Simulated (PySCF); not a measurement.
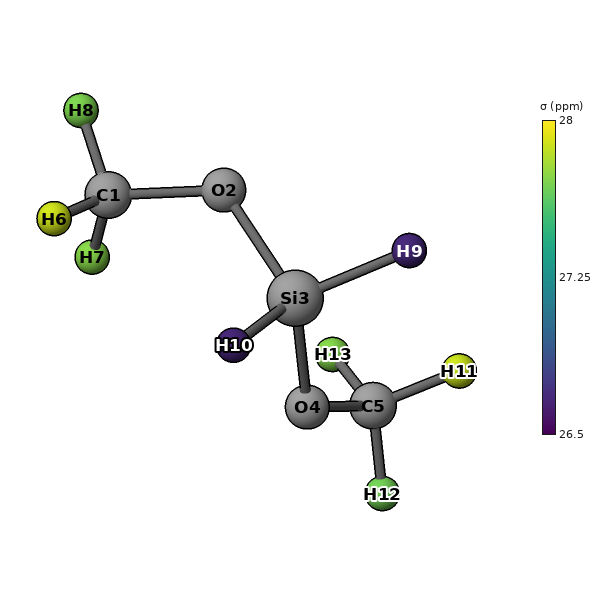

Atoms are coloured by their isotropic NMR shieldings (H only, the others grey). The geometry was computed by an optimisation with PBE0-D3(BJ)/def2-SVP. No frequency run is at hand to confirm it as a minimum. Level of theory: GIAO ωB97X-D/pcSseg-2 NMR shielding, non-relativistic, gas phase (PySCF 2.14.0).

Give the isotropic NMR shieldings of the H atoms atom by atom.

```
atom  σ (ppm)
  H6    27.89
  H7    27.73
  H8    27.71
  H9    26.68
 H10    26.67
 H11    27.87
 H12    27.68
 H13    27.72
```

Time and hardware: the wB97X-D/pcSseg-2 NMR shielding run behind this took 65 s (wall time) on one thread of Intel Xeon Platinum 8259CL. Shared host.
